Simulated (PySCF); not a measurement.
# One shape, several levels: triplet C2H3O+

Wanted: a comparison of 3 runs (U-wB97X/def2-TZVP, UPBE/def2-TZVP, USVWN5/def2-TZVP) of triplet C2H3O+. 

The results are computed with PySCF 2.14.0.

4 further runs of the same task are left out: 3 that didn't finish, 1 set aside as unsound or not needed. Runs told in other sessions of the task aren't counted.

## Step 1: Starting point

The species is C2H3O+ (6 atoms), meant as a triplet with charge +1. SMILES of the parent species: `CC#[O+]`. The coordinates come from a PBE0-D4/def2-TZVP relaxation. That shape belongs to the parent species and isn't relaxed for this state.

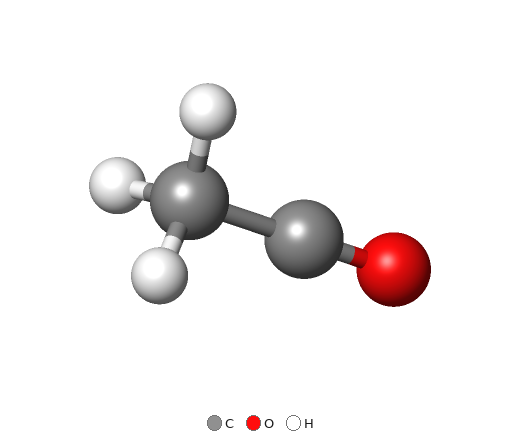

Viewed from a chosen angle; carbon grey, oxygen red, hydrogen white.

## Step 2: The energy at U-wB97X/def2-TZVP (run 1)

File input.py:

```python
from pyscf import gto, dft

molecule = gto.Mole()
molecule.atom = '''
C     -0.321600     0.308400    -0.192600
C      0.617700    -0.592600     0.370000
O      1.353900    -1.298000     0.810700
H     -0.073700     0.447100    -1.253200
H     -1.324100    -0.126000    -0.083500
H     -0.252100     1.261200     0.348500
'''
molecule.spin = 2
molecule.max_memory = 1860
molecule.verbose = 3
molecule.basis = 'def2-tzvp'
molecule.charge = 1
molecule.build()

myscf = dft.UKS(molecule)
myscf.xc = 'wb97x'
myscf.conv_tol = 1e-10
myscf.grids.level = 5
myscf.kernel()
if not myscf.converged:
    myscf = myscf.newton().run(myscf.mo_coeff, myscf.mo_occ)

energy = myscf.e_tot
print(f'total energy: {energy:.8f} hartree')
```

Started as:

```bash
$ OMP_NUM_THREADS=1 python input.py
```

Output:

```text
WARN: HOMO -0.0173292106822257 >= LUMO -0.475624277601514

WARN: HOMO -0.451587307216656 >= LUMO -0.581696775280236

WARN: HOMO -0.510986115848098 >= LUMO -0.579572147526193

WARN: HOMO -0.488161847517873 >= LUMO -0.525107689419443

WARN: HOMO -0.501396877915308 >= LUMO -0.520818235998384

WARN: HOMO -0.507144043065932 >= LUMO -0.51486169429149

converged SCF energy = -152.646637466124  <S^2> = 2.0070056  2S+1 = 3.0046668
total energy: -152.64663747 hartree
```

Wall time 89 s (1 thread of Intel Xeon Platinum 8259CL at 2.50GHz (Skylake/Cascade Lake), shared host); peak memory 0.59 GiB.

## Step 3: The energy at UPBE/def2-TZVP (run 2)

File input.py:

```python
from pyscf import gto, dft

molecule = gto.Mole()
molecule.atom = [
    ('C', (-0.321600, 0.308400, -0.192600)),
    ('C', (0.617700, -0.592600, 0.370000)),
    ('O', (1.353900, -1.298000, 0.810700)),
    ('H', (-0.073700, 0.447100, -1.253200)),
    ('H', (-1.324100, -0.126000, -0.083500)),
    ('H', (-0.252100, 1.261200, 0.348500)),
]
molecule.basis = 'def2-tzvp'
molecule.max_memory = 1860
molecule.verbose = 3
molecule.spin = 2
molecule.charge = 1
molecule.build()

ks = dft.UKS(molecule)
ks.xc = 'pbe'
ks.conv_tol = 1e-10
ks.grids.level = 5
ks.kernel()
if not ks.converged:
    ks = ks.newton().run(ks.mo_coeff, ks.mo_occ)

e_final = ks.e_tot
print('Final energy', e_final)
```

Started as:

```bash
$ OMP_NUM_THREADS=1 python input.py
```

Output:

```text
WARN: HOMO -0.0910427411767666 >= LUMO -0.435400913470083

WARN: HOMO -0.293841843904033 >= LUMO -0.512863061636646

WARN: HOMO -0.343061598354498 >= LUMO -0.620763756807066

WARN: HOMO -0.375817727899346 >= LUMO -0.634308756004891

WARN: HOMO -0.353174056270298 >= LUMO -0.625594005892864

WARN: HOMO -0.363406450233956 >= LUMO -0.625823473678206

WARN: HOMO -0.365933230231864 >= LUMO -0.626714164184172

WARN: HOMO -0.366900286470486 >= LUMO -0.627441264893775

WARN: HOMO -0.366823441520673 >= LUMO -0.627156577440534

WARN: HOMO -0.367127554891646 >= LUMO -0.627350443701999
[... 7 lines left out ...]
WARN: HOMO -0.367036481958788 >= LUMO -0.627305423927908
[... 7 lines left out ...]
WARN: HOMO -0.367036361986937 >= LUMO -0.627305355935654
[... 7 lines left out ...]
WARN: HOMO -0.367040634053815 >= LUMO -0.627300540471847
[... 7 lines left out ...]
WARN: HOMO -0.36704711215863 >= LUMO -0.627293930252758
[... 1 line left out ...]
WARN: HOMO -0.36703083064328 >= LUMO -0.627309190254678

WARN: HOMO -0.367068976535915 >= LUMO -0.627274935785973

WARN: HOMO -0.367044043892506 >= LUMO -0.627297430468754

WARN: HOMO -0.367054992704585 >= LUMO -0.627288131507111

WARN: HOMO -0.367044663035124 >= LUMO -0.627297460604115

WARN: HOMO -0.367046096544261 >= LUMO -0.627297187597271

WARN: HOMO -0.367041262019935 >= LUMO -0.627301514744872

WARN: HOMO -0.367038740519931 >= LUMO -0.627303985356441

WARN: HOMO -0.367038126985101 >= LUMO -0.627304667382351

WARN: HOMO -0.367036925863854 >= LUMO -0.627305814924078

WARN: HOMO -0.367036888970542 >= LUMO -0.627305730701494

converged SCF energy = -152.521689236203  <S^2> = 2.0039663  2S+1 = 3.0026431
Final energy -152.52168923620337
```

Run time: 71 s. Hardware: 1 thread of Intel Xeon Platinum 8259CL at 2.50GHz (Skylake/Cascade Lake), shared host; peak memory 0.59 GiB.

## Step 4: A single-point energy at USVWN5/def2-TZVP (run 3)

File calc.py:

```python
from pyscf import gto, dft

mol = gto.M(
    atom='''
C     -0.607736     0.582792    -0.363961
C      1.167284    -1.119852     0.699199
O      2.558500    -2.452865     1.532001
H     -0.139273     0.844897    -2.368205
H     -2.502186    -0.238105    -0.157792
H     -0.476400     2.383323     0.658570
''',
    spin=2,
    unit='bohr',
    charge=1,
    basis='def2-tzvp',
    max_memory=1860,
    verbose=4,
)

ks = dft.UKS(mol, xc='svwn')
ks.grids.level = 5
ks.conv_tol = 1e-10
ks.kernel()
if not ks.converged:
    ks = ks.newton().run(ks.mo_coeff, ks.mo_occ)

energy = ks.e_tot
print(f'total energy: {energy:.8f} hartree')
```

Started as:

```bash
$ OMP_NUM_THREADS=1 python calc.py
```

Output:

```text
PySCF version 2.14.0

[... 55 lines left out ...]
[... the frontier-level lines of each cycle are left out ...]
[... 21 lines left out ...]
[... 29 lines left out ...]
[... 30 lines left out ...]
[... 29 lines left out ...]
[... 1 line left out ...]
cycle= 44 E= -151.428462455712  delta_E= -6.1e-10  |g|= 1.04e-05  |ddm|= 0.00326


cycle= 45 E= -151.428462455775  delta_E= -6.32e-11  |g|= 3.49e-06  |ddm|= 1.53e-05


Extra cycle  E= -151.428462455587  delta_E= 1.87e-10  |g|= 1.82e-05  |ddm|= 1.33e-05
converged SCF energy = -151.428462455587  <S^2> = 2.0022493  2S+1 = 3.0014991
total energy: -151.42846246 hartree
```

Wall time 54 s (1 thread of Intel Xeon Platinum 8259CL at 2.50GHz (Skylake/Cascade Lake), shared host); peak memory 0.39 GiB.

## Step 5: The series

| run | level | energy (Eh) | HOMO energy (eV) | ⟨S²⟩ | wall time |
| --- | --- | --- | --- | --- | --- |
| 1 | U-wB97X/def2-TZVP | -152.646637 | -14.29 | 2.007 | 89 s |
| 2 | UPBE/def2-TZVP | -152.521689 | -9.99 | 2.004 | 71 s |
| 3 | USVWN5/def2-TZVP | -151.428462 | -9.82 | 2.002 | 54 s |

## Step 6: Summary of results

| quantity | value |
| --- | --- |
| run 3: total energy | -151.42846 Eh |
| run 3: HOMO energy (highest over α and β) | -9.82 eV |
| run 3: ⟨S²⟩ | 2.002 |

What this shows: Totals of different functionals can't be ranked against each other. All runs together took 3.6 min, the longest 89 s.
